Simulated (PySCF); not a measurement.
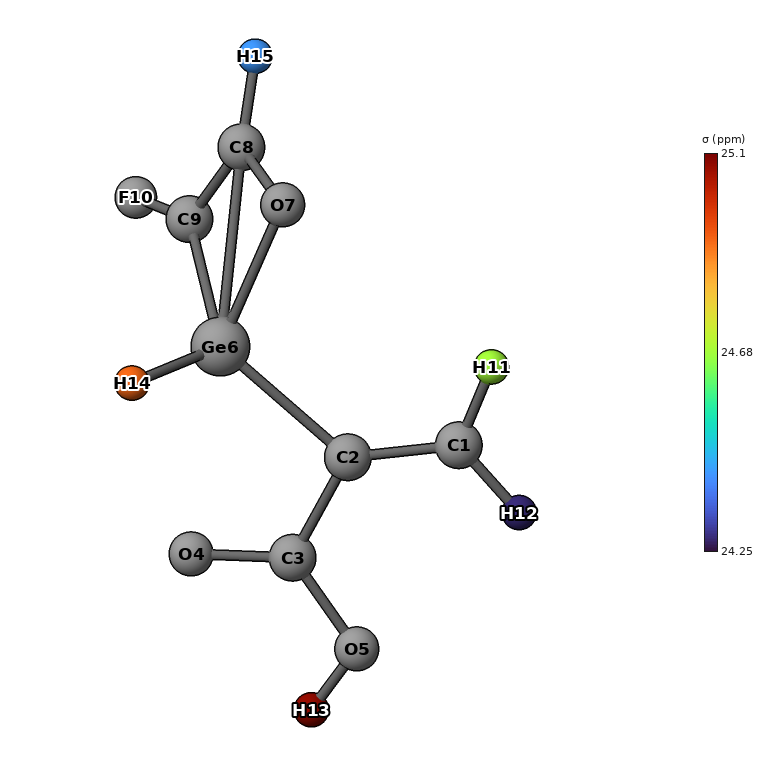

Atoms are coloured by their isotropic NMR shieldings (H only, the others grey). The computed structure is the end point of a GFN2-xTB optimisation. No frequency run is at hand to confirm it as a minimum. Method: GIAO PBE0/pcSseg-1 NMR shielding, non-relativistic, gas phase (PySCF 2.14.0).

List the isotropic NMR shieldings of the H atoms.

```json
{"atom": "H11", "σ (ppm)": "24.68"}
{"atom": "H12", "σ (ppm)": "24.28"}
{"atom": "H13", "σ (ppm)": "25.07"}
{"atom": "H14", "σ (ppm)": "24.91"}
{"atom": "H15", "σ (ppm)": "24.42"}
```

The geometry is semi-empirical. Around Ge such bond lengths and angles can be off by a tenth of an ångström or more and by several degrees, and values that hang on the shape move with them.

Timing: the PBE0/pcSseg-1 NMR shielding run behind this (15 atoms in its input) took 42 s on one thread of Arm Neoverse V2, with a peak memory of 1.1 GiB. The host was shared with other jobs.
